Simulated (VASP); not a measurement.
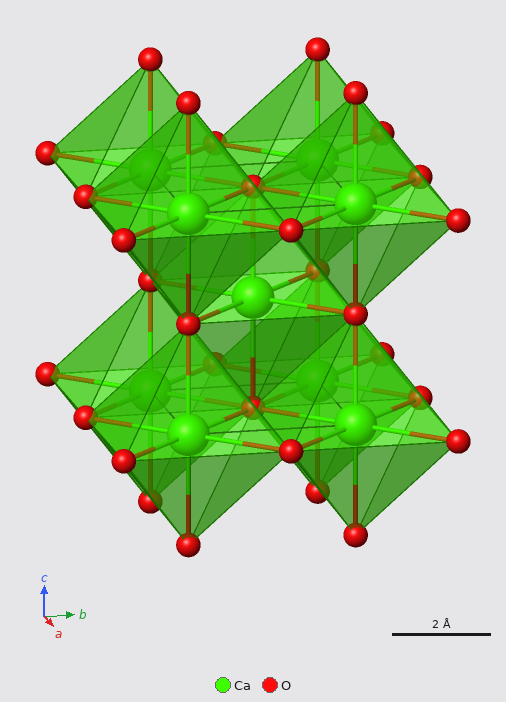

*The input geometry (polyhedral view of the cell 2 times as large as that of the calculation, set on its symmetry axes, seen slightly off an axis; polyhedra are completed across the faces of the cell).*

# Single-point calculation, with input and output: CaO

System: CaO (I4/mmm, 2 atoms in the cell).
Method: DFT, plane waves, PAW, settings varied from a PBE run (VASP 6.6.1).

The structure was built on a prototype by a generator. The geometry comes from this level: r2SCAN (a point of a series of strains).

OSZICAR
```
N       E                     dE             d eps       ncg     rms          rms(c)
DAV:   1     0.137486005470E+03    0.13749E+03   -0.89642E+03  1836   0.180E+03
DAV:   2    -0.587326011321E+01   -0.14336E+03   -0.13952E+03  2274   0.396E+02
DAV:   3    -0.142688930295E+02   -0.83956E+01   -0.81463E+01  2257   0.947E+01
DAV:   4    -0.144973251298E+02   -0.22843E+00   -0.22810E+00  2486   0.147E+01
DAV:   5    -0.145060796886E+02   -0.87546E-02   -0.87473E-02  2380   0.253E+00    0.861E+00
DAV:   6    -0.128088040289E+02    0.16973E+01   -0.13659E+01  1942   0.367E+01    0.394E+00
DAV:   7    -0.127685892859E+02    0.40215E-01   -0.11508E+00  2263   0.115E+01    0.172E+00
DAV:   8    -0.127684470200E+02    0.14227E-03   -0.72009E-02  2412   0.377E+00    0.279E-01
DAV:   9    -0.127700441445E+02   -0.15971E-02   -0.19252E-02  2457   0.122E+00    0.157E-01
DAV:  10    -0.127703773681E+02   -0.33322E-03   -0.17041E-03  2120   0.435E-01    0.250E-02
DAV:  11    -0.127704227803E+02   -0.45412E-04   -0.14753E-04  2326   0.126E-01    0.167E-02
DAV:  12    -0.127704186245E+02    0.41558E-05   -0.36419E-05  2483   0.688E-02    0.233E-03
DAV:  13    -0.127704185700E+02    0.54511E-07   -0.14029E-06  2447   0.158E-02    0.134E-03
DAV:  14    -0.127704185248E+02    0.45239E-07   -0.19137E-07  1585   0.506E-03
   1 F= -.12770419E+02 E0= -.12770419E+02  d E =-.258365E-12
```

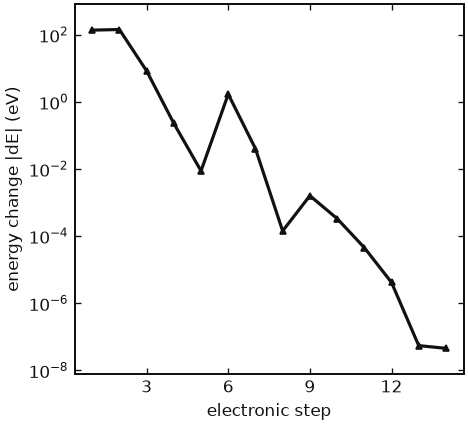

*Convergence of the self-consistent field: energy change |dE| against the electronic step.*

It takes 14 electronic steps. The density is held fixed in the first few steps, and dE rises again when its update begins.

Parts of OUTCAR
```
k-points           NKPTS =    102   k-points in BZ     NKDIM =    102   number of bands    NBANDS=      9

   NELECT =      16.0000    total number of electrons

   dimension x,y,z NGX =    28 NGY =   28 NGZ =   28
   dimension x,y,z NGXF=    56 NGYF=   56 NGZF=   56

  energy-cutoff  :      520.00
  volume of cell :       29.25
      direct lattice vectors                 reciprocal lattice vectors
     0.000000000  2.493452115  2.352218339    -0.200525206  0.200525206  0.212565301
     2.493452115  0.000000000  2.352218339     0.200525206 -0.200525206  0.212565301
     2.493452115  2.493452115  0.000000000     0.200525206  0.200525206 -0.212565301

 k-points in reciprocal lattice and weights: KPOINTS created by Atomic Simulation Env
   0.00000000  0.00000000  0.00000000       0.001
   0.10000000 -0.00000000  0.00000000       0.008
   0.20000000 -0.00000000  0.00000000       0.008
   0.30000000  0.00000000  0.00000000       0.008
   0.40000000  0.00000000  0.00000000       0.008
   0.50000000  0.00000000  0.00000000       0.004
   0.10000000  0.10000000  0.00000000       0.002
   0.20000000  0.10000000  0.00000000       0.008
   0.30000000  0.10000000  0.00000000       0.008
   0.40000000  0.10000000  0.00000000       0.008
   0.50000000  0.10000000  0.00000000       0.008
  -0.40000000  0.10000000  0.00000000       0.008
  -0.30000000  0.10000000  0.00000000       0.008
  -0.20000000  0.10000000  0.00000000       0.008
  -0.10000000  0.10000000  0.00000000       0.004
   0.20000000  0.20000000  0.00000000       0.002
   0.30000000  0.20000000  0.00000000       0.008
   0.40000000  0.20000000  0.00000000       0.008
   0.50000000  0.20000000  0.00000000       0.008
  -0.40000000  0.20000000  0.00000000       0.008
  -0.30000000  0.20000000  0.00000000       0.008
  -0.20000000  0.20000000  0.00000000       0.004
   0.30000000  0.30000000  0.00000000       0.002
   0.40000000  0.30000000  0.00000000       0.008
   0.50000000  0.30000000  0.00000000       0.008
  -0.40000000  0.30000000  0.00000000       0.008
  -0.30000000  0.30000000  0.00000000       0.004
   0.40000000  0.40000000  0.00000000       0.002
   0.50000000  0.40000000  0.00000000       0.008
  -0.40000000  0.40000000  0.00000000       0.004
   0.50000000  0.50000000  0.00000000       0.001
   0.10000000  0.00000000  0.10000000       0.004
   0.20000000  0.00000000  0.10000000       0.016
   0.30000000 -0.00000000  0.10000000       0.016
   0.40000000  0.00000000  0.10000000       0.016
   0.50000000  0.00000000  0.10000000       0.016
  -0.40000000 -0.00000000  0.10000000       0.016
  -0.30000000 -0.00000000  0.10000000       0.016
  -0.20000000 -0.00000000  0.10000000       0.016
  -0.10000000 -0.00000000  0.10000000       0.008
   0.30000000  0.20000000  0.10000000       0.008
   0.40000000  0.20000000  0.10000000       0.016
   0.50000000  0.20000000  0.10000000       0.016
  -0.40000000  0.20000000  0.10000000       0.016
  -0.30000000  0.20000000  0.10000000       0.016
  -0.20000000  0.20000000  0.10000000       0.016
  -0.10000000  0.20000000  0.10000000       0.008
   0.40000000  0.30000000  0.10000000       0.008
   0.50000000  0.30000000  0.10000000       0.016
  -0.40000000  0.30000000  0.10000000       0.016
  -0.30000000  0.30000000  0.10000000       0.016
  -0.20000000  0.30000000  0.10000000       0.008
   0.50000000  0.40000000  0.10000000       0.008
  -0.40000000  0.40000000  0.10000000       0.016
  -0.30000000  0.40000000  0.10000000       0.008
  -0.40000000  0.50000000  0.10000000       0.004
   0.20000000  0.00000000  0.20000000       0.004
   0.30000000 -0.00000000  0.20000000       0.016
   0.40000000  0.00000000  0.20000000       0.016
   0.50000000  0.00000000  0.20000000       0.016
  -0.40000000 -0.00000000  0.20000000       0.016
  -0.30000000  0.00000000  0.20000000       0.016
  -0.20000000 -0.00000000  0.20000000       0.008
   0.30000000  0.10000000  0.20000000       0.008
   0.40000000  0.10000000  0.20000000       0.016
   0.50000000  0.10000000  0.20000000       0.016
  -0.40000000  0.10000000  0.20000000       0.008
   0.50000000  0.30000000  0.20000000       0.008
  -0.40000000  0.30000000  0.20000000       0.016
  -0.30000000  0.30000000  0.20000000       0.016
  -0.20000000  0.30000000  0.20000000       0.016
  -0.10000000  0.30000000  0.20000000       0.008
  -0.40000000  0.40000000  0.20000000       0.008
  -0.30000000  0.40000000  0.20000000       0.016
  -0.20000000  0.40000000  0.20000000       0.008
  -0.30000000  0.50000000  0.20000000       0.004
   0.30000000  0.00000000  0.30000000       0.004
   0.40000000  0.00000000  0.30000000       0.016
   0.50000000  0.00000000  0.30000000       0.016
  -0.40000000  0.00000000  0.30000000       0.016
  -0.30000000  0.00000000  0.30000000       0.008
   0.40000000  0.10000000  0.30000000       0.008
   0.50000000  0.10000000  0.30000000       0.016
  -0.40000000  0.10000000  0.30000000       0.016
  -0.30000000  0.10000000  0.30000000       0.016
  -0.20000000  0.10000000  0.30000000       0.008
  -0.30000000  0.40000000  0.30000000       0.008
  -0.20000000  0.40000000  0.30000000       0.016
  -0.10000000  0.40000000  0.30000000       0.008
  -0.20000000  0.50000000  0.30000000       0.004
   0.40000000  0.00000000  0.40000000       0.004
   0.50000000  0.00000000  0.40000000       0.016
  -0.40000000 -0.00000000  0.40000000       0.008
   0.50000000  0.10000000  0.40000000       0.008
  -0.40000000  0.10000000  0.40000000       0.016
  -0.30000000  0.10000000  0.40000000       0.008
  -0.40000000  0.20000000  0.40000000       0.008
  -0.30000000  0.20000000  0.40000000       0.008
  -0.10000000  0.50000000  0.40000000       0.004
   0.50000000  0.00000000  0.50000000       0.002
  -0.40000000  0.10000000  0.50000000       0.004
  -0.30000000  0.20000000  0.50000000       0.004

 E-fermi :   2.5901

 k-point     1 :       0.0000    0.0000    0.0000
  band No.  band energies     occupation
      1     -35.7737      2.00000
      2     -16.5888      2.00000
      3     -16.5888      2.00000
      4     -16.5464      2.00000
      5     -13.3795      2.00000
      6       2.0200      2.00000
      7       2.0200      2.00000
      8       2.1471      2.00000
      9       6.2736      0.00000

 k-point     2 :       0.1000   -0.0000    0.0000
  band No.  band energies     occupation
      1     -35.7660      2.00000
      2     -16.6844      2.00000
      3     -16.5958      2.00000
      4     -16.5638      2.00000
      5     -13.2595      2.00000
      6       1.7008      2.00000
      7       1.8964      2.00000
      8       1.9811      2.00000
      9       6.7188      0.00000

 k-point     3 :       0.2000   -0.0000    0.0000
  band No.  band energies     occupation
      1     -35.7456      2.00000
      2     -16.9411      2.00000
      3     -16.6140      2.00000
      4     -16.5725      2.00000
      5     -12.9740      2.00000
      6       0.9694      2.00000
      7       1.5990      2.00000
      8       1.6494      2.00000
      9       7.7171      0.00000

 k-point     4 :       0.3000    0.0000    0.0000
  band No.  band energies     occupation
      1     -35.7202      2.00000
      2     -17.2189      2.00000
      3     -16.6364      2.00000
      4     -16.5807      2.00000
      5     -12.6614      2.00000
      6       0.2380      2.00000
      7       1.2722      2.00000
      8       1.2913      2.00000
      9       8.3399      0.00000

 k-point     5 :       0.4000    0.0000    0.0000
  band No.  band energies     occupation
      1     -35.6996      2.00000
      2     -17.4204      2.00000
      3     -16.6544      2.00000
      4     -16.5869      2.00000
      5     -12.4301      2.00000
      6      -0.2755      2.00000
      7       1.0292      2.00000
      8       1.0330      2.00000
      9       8.6721      0.00000

 [... the levels of 96 k-points are left out ...]

 k-point   102 :      -0.3000    0.2000    0.5000
  band No.  band energies     occupation
      1     -35.6720      2.00000
      2     -16.9682      2.00000
      3     -16.9599      2.00000
      4     -16.8576      2.00000
      5     -12.7295      2.00000
      6       0.7938      2.00000
      7       0.8249      2.00000
      8       1.0619      2.00000
      9       7.7175      0.00000

  Total       -0.9175227     -0.9175227      0.5360839      0.0000000     -0.0000000      0.0000000
  in kB      -50.2594463    -50.2594463     29.3652482      0.0000000     -0.0000000      0.0000000
  external PRESSURE =     -23.7178815 kB  Pullay stress =       0.0000000 kB

 POSITION                                       TOTAL-FORCE (eV/Angst)
 -----------------------------------------------------------------------------------
      0.00000      0.00000      0.00000        -0.000000     -0.000000      0.000000
      2.49345      2.49345      2.35222         0.000000      0.000000      0.000000
 -----------------------------------------------------------------------------------
    total drift:                                0.000000      0.000000      0.000000

  FREE ENERGIE OF THE ION-ELECTRON SYSTEM (eV)
  ---------------------------------------------------
  free  energy   TOTEN  =       -12.7704185248 eV

  energy  without entropy=      -12.7704185248  energy(sigma->0) =      -12.77041852
```

The run was set up as follows.

INCAR
```
ENCUT = 520.000000
SIGMA = 0.020000
EDIFF = 1.00e-07
GGA = PE
PREC = Accurate
IBRION = -1
ISIF = 2
ISMEAR = -1
NELM = 120
NSW = 0
LASPH = .TRUE.
LCHARG = .FALSE.
LWAVE = .FALSE.
LREAL = .FALSE.
NBANDS = 9
```

KPOINTS
```
KPOINTS created by Atomic Simulation Environment
0
Gamma
10 10 10
0 0 0
```

POSCAR
```
Ca O
 1.0000000000000000
     0.0000000000000000    2.4934521147000002    2.3522183391000002
     2.4934521147000002    0.0000000000000000    2.3522183391000002
     2.4934521147000002    2.4934521147000002    0.0000000000000000
 Ca  O
   1   1
Cartesian
  0.0000000000000000  0.0000000000000000  0.0000000000000000
  2.4934521147000002  2.4934521147000002  2.3522183391000002
```

Command:
```bash
mpirun -np 1 vasp_std
```

Summary

```json
{"quantity": "outcome", "value": "converged"}
{"quantity": "space group (tolerance 0.01 Å)", "value": "I4/mmm (139)"}
{"quantity": "electrons treated", "value": "16"}
{"quantity": "free energy", "value": "−12.7704 eV"}
{"quantity": "Fermi energy", "value": "2.590 eV"}
{"quantity": "band gap", "value": "3.44 eV"}
{"quantity": "pressure", "value": "−2.37 GPa"}
{"quantity": "largest force (length of the vector)", "value": "under 0.001 eV/Å"}
{"quantity": "hardware", "value": "1 CPU thread, shared host"}
{"quantity": "wall time", "value": "32 s"}
{"quantity": "peak memory", "value": "0.18 GiB"}
```

Notes

Settings chosen away from the usual ones: NBANDS changed.

Hardware: one MPI rank of Intel Xeon Platinum 8488C. The machine was shared with other jobs.
